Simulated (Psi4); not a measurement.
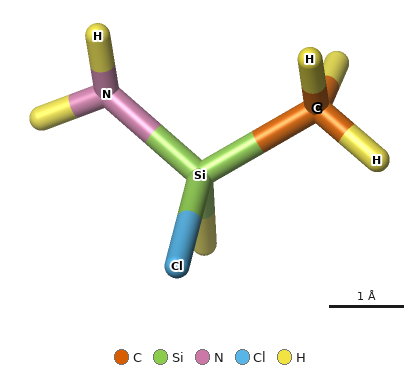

Fig. 1: The input geometry (stick view, seen at a tilt). Bond lengths as drawn: Cl–Si 2.08 Å, C–H 1.09 Å, C–Si 1.85 Å, H–N 1.01 Å, H–Si 1.48 Å and N–Si 1.71 Å.

## CH$_{6}$ClNSi: geometry relaxation (part 1 of 2)

The run: geometry relaxation of CH$_{6}$ClNSi, SMILES C[SiH](N)Cl. Method and program: PBE0/def2-TZVP, RKS, dispersion D4 (Psi4 1.11).

The geometry comes from this level: PBE0-D4/def2-TZVP.

## Input file (job.dat)
```
memory 1600 MB

molecule {
  C
  Si 1 r2
  N 2 r3 1 a3
  Cl 2 r4 3 a4 1 d4
  H 1 r5 2 a5 3 d5
  H 1 r6 5 a6 2 d6
  H 1 r7 5 a7 6 d7
  H 2 r8 3 a8 1 d8
  H 3 r9 2 a9 8 d9
  H 3 r10 9 a10 2 d10

  r2 = 1.853322
  r3 = 1.705619
  a3 = 109.95816
  r4 = 2.081445
  a4 = 113.79106
  d4 = 119.85453
  r5 = 1.091652
  a5 = 110.57459
  d5 = 179.02835
  r6 = 1.092475
  a6 = 108.83053
  d6 = -121.4514
  r7 = 1.093024
  a7 = 107.77048
  d7 = -117.51857
  r8 = 1.48041
  a8 = 107.3628
  d8 = -124.47089
  r9 = 1.008118
  a9 = 119.99564
  d9 = -172.26504
  r10 = 1.007765
  a10 = 110.69773
  d10 = 146.08013
}

set {
  basis        def2-TZVP
  geom_maxiter 60
}

e, wfn = optimize("pbe0-d4", return_wfn=True)
```

Command:
```bash
psi4 -i job.dat -o job.out -n 1
```

## What the program printed
```
Psi4 1.11 release

gradient() will perform analytic gradient computation.

   => Loading Basis Set <=

    Name: DEF2-TZVP
    Role: ORBITAL
    Keyword: BASIS

   => PBE0-D4(BJ,EEQ)ATM: Empirical Dispersion <=

        a1 =       0.400856
        a2 =       5.029288
       alp =      16.000000
        s6 =       1.000000
        s8 =       1.200655
        s9 =       1.000000
        ga =       3.000000
        gc =       2.000000
        wf =       6.000000

         ---------------------------------------------------------
                                   SCF
                              RKS Reference
                        1 Threads,   1525 MiB Core
         ---------------------------------------------------------

  ==> Geometry <==

    Molecular point group: c1
    Full point group: C1

    Geometry (in Angstrom), charge = 0, multiplicity = 1:

       Center              X                  Y                   Z               Mass
    ------------   -----------------  -----------------  -----------------  -----------------
         C            0.600909173010    -0.137609769504    -1.881465208901    12.000000000000
         SI           0.600909173010    -0.137609769504    -0.028143208901    27.976926534650
         N            0.600909173010    -1.740792923582     0.554042283570    14.003074004430
         CL          -1.050908657928     0.975238719891     0.576405698194    34.968852682000
         H            0.583578060603     0.884264774789    -2.265100631369     1.007825032230
         H            1.491686061491    -0.642304046510    -2.262650003104     1.007825032230
         H           -0.282389442546    -0.653540587387    -2.266563133449     1.007825032230
         H            1.765768072469     0.550612763618     0.572745514038     1.007825032230
         H           -0.045823104646    -2.414723181531     0.174757073760     1.007825032230
         H            0.765693408363    -1.916814581744     1.532537468465     1.007825032230

  Running in c1 symmetry.

  Rotational constants: A =      0.19514  B =      0.10814  C =      0.07805 [cm^-1]
  Rotational constants: A =   5850.14106  B =   3241.95539  C =   2339.73660 [MHz]
  Nuclear repulsion =  222.146025130355298

  Charge       = 0
  Multiplicity = 1
  Electrons    = 50
  Nalpha       = 25
  Nbeta        = 25

  ==> Algorithm <==

  SCF Algorithm Type is DF.
  DIIS enabled.
  MOM disabled.
  Fractional occupation disabled.
  Guess Type is SAD.
  Energy threshold   = 1.00e-08
  Density threshold  = 1.00e-08
  Integral threshold = 1.00e-12

  ==> Primary Basis <==

  Basis Set: DEF2-TZVP
    Blend: DEF2-TZVP
    Number of shells: 72
    Number of basis functions: 172
    Number of Cartesian functions: 192
    Spherical Harmonics?: true
    Max angular momentum: 3

  ==> DFT Potential <==

   => LibXC <=

    Version 7.1.2

   => Composite Functional: PBE0-D4BJEEQATM <=

    PBE0-d4bjeeqatm Hyb-GGA Exchange-Correlation Functional

    Deriv               =              1
    GGA                 =           TRUE
    Meta                =          FALSE

    Exchange Hybrid     =           TRUE
    MP2 Hybrid          =          FALSE

   => Exchange Functionals <=

    0.7500   Perdew, Burke & Ernzerhof

   => Exact (HF) Exchange <=

    0.2500               HF

   => Correlation Functionals <=

    1.0000   Perdew, Burke & Ernzerhof

   => LibXC Density Thresholds  <==

    XC_HYB_GGA_XC_PBEH:  1.00E-15

   => Molecular Quadrature <=

    Radial Scheme          =       TREUTLER
    Pruning Scheme         =           NONE
    Nuclear Scheme         =       TREUTLER

    Blocking Scheme        =         OCTREE
    BS radius alpha        =              1
    Pruning alpha          =              1
    Radial Points          =             75
    Spherical Points       =            302
    Total Points           =         214988
    Total Blocks           =           1668
    Max Points             =            256
    Max Functions          =            167
    Weights Tolerance      =       1.00E-15

   => Loading Basis Set <=

    Name: (DEF2-TZVP AUX)
    Role: JKFIT
    Keyword: DF_BASIS_SCF

  ==> Integral Setup <==

  DFHelper Memory: AOs need 0.119 GiB; user supplied 0.330 GiB.
  SCF_SUBTYPE=INCORE selected. In-core MEM_DF algorithm will be used.
  Using in-core AOs.

  ==> MemDFJK: Density-Fitted J/K Matrices <==

    J tasked:                   Yes
    K tasked:                   Yes
    wK tasked:                   No
    Memory [MiB]:               338
    Algorithm:                 Core
    Schwarz Cutoff:           1E-12
    Mask sparsity (%):       2.7988
    Fitting Condition:        1E-10

   => Auxiliary Basis Set <=

  Basis Set: (DEF2-TZVP AUX)
    Blend: DEF2-UNIVERSAL-JKFIT
    Number of shells: 162
    Number of basis functions: 516
    Number of Cartesian functions: 612
    Spherical Harmonics?: true
    Max angular momentum: 4

  Cached 100.0% of DFT collocation blocks in 0.787 [GiB].

  Minimum eigenvalue in the overlap matrix is 9.9087732074E-04.
  Reciprocal condition number of the overlap matrix is 1.3903275612E-04.
    Using symmetric orthogonalization.

  ==> Pre-Iterations <==

  SCF Guess: Superposition of Atomic Densities via on-the-fly atomic UHF (no occupation information).

   -------------------------
    Irrep   Nso     Nmo
   -------------------------
     A        172     172
   -------------------------
    Total     172     172
   -------------------------

  ==> Iterations <==

                           Total Energy        Delta E     RMS |[F,P]|

   @DF-RKS iter SAD:  -845.41178231869583   -8.45412e+02   0.00000e+00
   @DF-RKS iter   1:  -845.48372650928627   -7.19442e-02   6.09777e-03 ADIIS/DIIS
   @DF-RKS iter   2:  -845.15977787670954    3.23949e-01   7.18349e-03 ADIIS/DIIS
   @DF-RKS iter   3:  -845.92940284978181   -7.69625e-01   1.03010e-03 ADIIS/DIIS
   @DF-RKS iter   4:  -845.94121835299586   -1.18155e-02   3.75567e-04 ADIIS/DIIS
   @DF-RKS iter   5:  -845.94303820951529   -1.81986e-03   8.68905e-05 DIIS
   @DF-RKS iter   6:  -845.94313165668166   -9.34472e-05   1.98481e-05 DIIS
   @DF-RKS iter   7:  -845.94313647688284   -4.82020e-06   4.15030e-06 DIIS
   @DF-RKS iter   8:  -845.94313666969902   -1.92816e-07   1.40954e-06 DIIS
   @DF-RKS iter   9:  -845.94313670177178   -3.20728e-08   2.55856e-07 DIIS
   @DF-RKS iter  10:  -845.94313670273743   -9.65656e-10   4.71949e-08 DIIS
   @DF-RKS iter  11:  -845.94313670277063   -3.31966e-11   1.03317e-08 DIIS
   @DF-RKS iter  12:  -845.94313670277461   -3.97904e-12   3.30006e-09 DIIS
  Energy and wave function converged.

  ==> Post-Iterations <==

   Electrons on quadrature grid:
      Ntotal   =   49.9999896308 ; deviation = -1.037e-05

    Orbital Energies [Eh]
    ---------------------

    Doubly Occupied:

       1A   -101.677587     2A    -66.270262     3A    -14.370352
       4A    -10.211953     5A     -9.505261     6A     -7.236544
       7A     -7.232336     8A     -7.232218     9A     -5.346983
      10A     -3.682670    11A     -3.680369    12A     -3.679450
      13A     -0.885892    14A     -0.827365    15A     -0.726740
      16A     -0.539726    17A     -0.515615    18A     -0.442662
      19A     -0.432513    20A     -0.406742    21A     -0.377929
      22A     -0.364351    23A     -0.328218    24A     -0.311067
      25A     -0.287932

    Virtual:

      26A      0.028501    27A      0.046976    28A      0.058930
      29A      0.082781    30A      0.095052    31A      0.104993
      32A      0.112733    33A      0.118430    34A      0.128128
      35A      0.185897    36A      0.195379    37A      0.209702
      38A      0.221184    39A      0.224590    40A      0.249265
      41A      0.266965    42A      0.279263    43A      0.306263
      44A      0.331268    45A      0.342763    46A      0.355887
      47A      0.383513    48A      0.412013    49A      0.432837
      50A      0.444146    51A      0.454221    52A      0.459435
      53A      0.467457    54A      0.482775    55A      0.498181
      56A      0.512565    57A      0.528213    58A      0.543769
      59A      0.605056    60A      0.616317    61A      0.625690
      62A      0.642931    63A      0.661701    64A      0.668942
      65A      0.686204    66A      0.772748    67A      0.841477
      68A      0.879400    69A      0.940403    70A      0.973780
      71A      0.984124    72A      1.017847    73A      1.025633
      74A      1.057441    75A      1.073914    76A      1.102133
      77A      1.148076    78A      1.175393    79A      1.200793
      80A      1.264686    81A      1.284984    82A      1.309475
      83A      1.340846    84A      1.365974    85A      1.409626
      86A      1.460367    87A      1.492030    88A      1.515640
      89A      1.524496    90A      1.540501    91A      1.571246
      92A      1.591219    93A      1.627924    94A      1.635015
      95A      1.680886    96A      1.709066    97A      1.800954
      98A      1.815261    99A      1.848291   100A      1.873923
     101A      1.898488   102A      1.908571   103A      1.924181
     104A      1.949729   105A      1.957222   106A      1.972868
     107A      2.034564   108A      2.051555   109A      2.062930
     110A      2.103406   111A      2.114893   112A      2.134554
     113A      2.184078   114A      2.193937   115A      2.263135
     116A      2.276106   117A      2.289159   118A      2.320474
     119A      2.339712   120A      2.354770   121A      2.360860
     122A      2.381614   123A      2.424325   124A      2.438557
     125A      2.471303   126A      2.527363   127A      2.553879
     128A      2.584466   129A      2.599411   130A      2.619687
     131A      2.646156   132A      2.708394   133A      2.791426
     134A      2.862836   135A      2.896704   136A      2.953817
     137A      3.116080   138A      3.147878   139A      3.197848
     140A      3.245817   141A      3.310591   142A      3.342707
     143A      3.379670   144A      3.429981   145A      3.577057
     146A      3.592163   147A      3.607153   148A      4.153646
     149A      4.155514   150A      4.254324   151A      4.266385
     152A      4.303390   153A      4.345920   154A      4.397365
     155A      4.458596   156A      4.723507   157A      4.764614
     158A      4.878752   159A      5.045007   160A      5.068331
     161A      5.331900   162A      5.697964   163A      6.273199
     164A      6.465410   165A      6.696033   166A     10.816786
     167A     10.823700   168A     10.991099   169A     11.737960
     170A     22.284977   171A     24.996849   172A     31.801124

    Final Occupation by Irrep:
              A
    DOCC [    25 ]
    NA   [    25 ]
    NB   [    25 ]

  @DF-RKS Final Energy:  -845.94313670277461

   => Energetics <=

    Nuclear Repulsion Energy =            222.1460251303552980
    One-Electron Energy =               -1608.9976701596760904
    Two-Electron Energy =                 588.9173671823514269
    DFT Exchange-Correlation Energy =     -48.0022135688510616
    Empirical Dispersion Energy =          -0.0066452869542841
    VV10 Nonlocal Energy =                  0.0000000000000000
    Total Energy =                       -845.9431367027746091

Computation Completed

Properties will be evaluated at   0.000000,   0.000000,   0.000000 [a0]

Properties computed using the SCF density matrix

 Multipole Moments:

 ------------------------------------------------------------------------------------
     Multipole            Electronic (a.u.)      Nuclear  (a.u.)        Total (a.u.)
 ------------------------------------------------------------------------------------

 L = 1.  Multiply by 2.5417464519 to convert [e a0] to [Debye]
 Dipole X            :         -4.7495520            4.9843672            0.2348152
 Dipole Y            :          4.0975397           -4.8210551           -0.7235153
 Dipole Z            :          4.5640281           -4.7618775           -0.1978494
 Magnitude           :                                                    0.7859752

 ------------------------------------------------------------------------------------

	total time  =         17 seconds =       0.28 minutes

         ------------------------------------------------------------
                                   SCF GRAD
         ------------------------------------------------------------

  ==> Geometry <==

    Molecular point group: c1
    Full point group: C1

    Geometry (in Angstrom), charge = 0, multiplicity = 1:
```

The Psi4 run behind this (10 atoms in its input) needed 25 s (wall time) on one thread of Intel Xeon Platinum 8375C (Ice Lake). The host was shared, so the time is rough.
